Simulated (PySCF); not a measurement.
## Electronic structure of C$_{3}$H$_{7}$P in real space

```xyz
11

C     1.4336    0.0518   -0.2313
C     0.0556   -0.0854    0.4873
C    -1.0968   -0.3341   -0.4806
P    -1.1460    1.3076    0.2643
H     1.7446   -0.8765   -0.6607
H     2.2677    0.2060    0.4953
H     1.3897    0.8470   -1.0140
H     0.0592   -0.6532    1.3897
H    -0.8178   -0.5197   -1.5617
H    -1.7174   -1.1044   -0.0973
H    -1.9534    0.7572    1.3300
```

Geometry: GFN2-xTB, normal-mode sample at 300 K.

The calculation used PySCF 2.14.0, PBE0/pcSseg-1, SCF density, gas phase, non-relativistic.

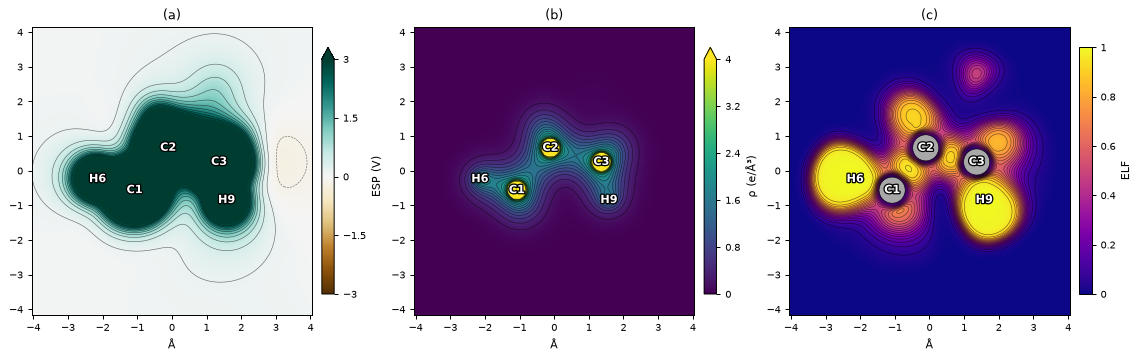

Figure 1. (a) electrostatic potential; (b) electron density; (c) ELF on the plane of atoms C2, C1 and H6. Grey discs cover the atomic cores in the ELF map.

Read the bonding off the picture.

The section cuts through C and H sites.
C–C (1.53 Å): the density is about 1.6 e/Å³ at the midpoint; the ELF peaks at about 0.90 between the atoms, as expected for localised, covalent bonding.
The potential has no marked negative region in this plane.

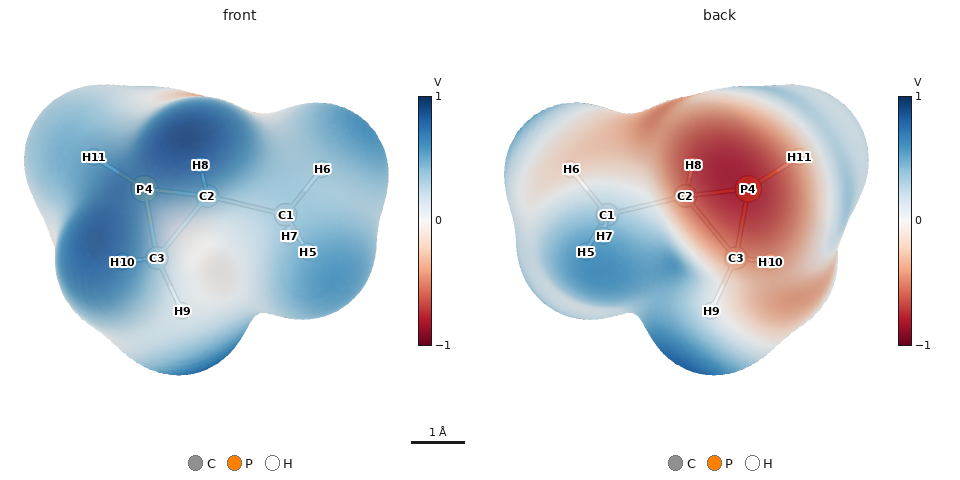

Figure 2. The electrostatic potential painted on the density surface at 0.002 e/bohr³, seen from the front and from behind; the colour scale runs from red (negative) to blue (positive).

Where is the surface potential most negative and most positive?

The most negative region (about −0.8 V, or −18 kcal/mol for a unit charge) lies over P4, the most positive (about +0.8 V, or +18 kcal/mol for a unit charge) over H8 and H10.

What dipole moment does the calculation give?

Its dipole moment is 1.36 D.

Time and hardware: the PBE0/pcSseg-1 NMR shielding run behind this (11 atoms in its input) took 9.4 s on one thread of Arm Neoverse V1, with a peak memory of 0.5 GiB. The host was shared, so the time is rough.
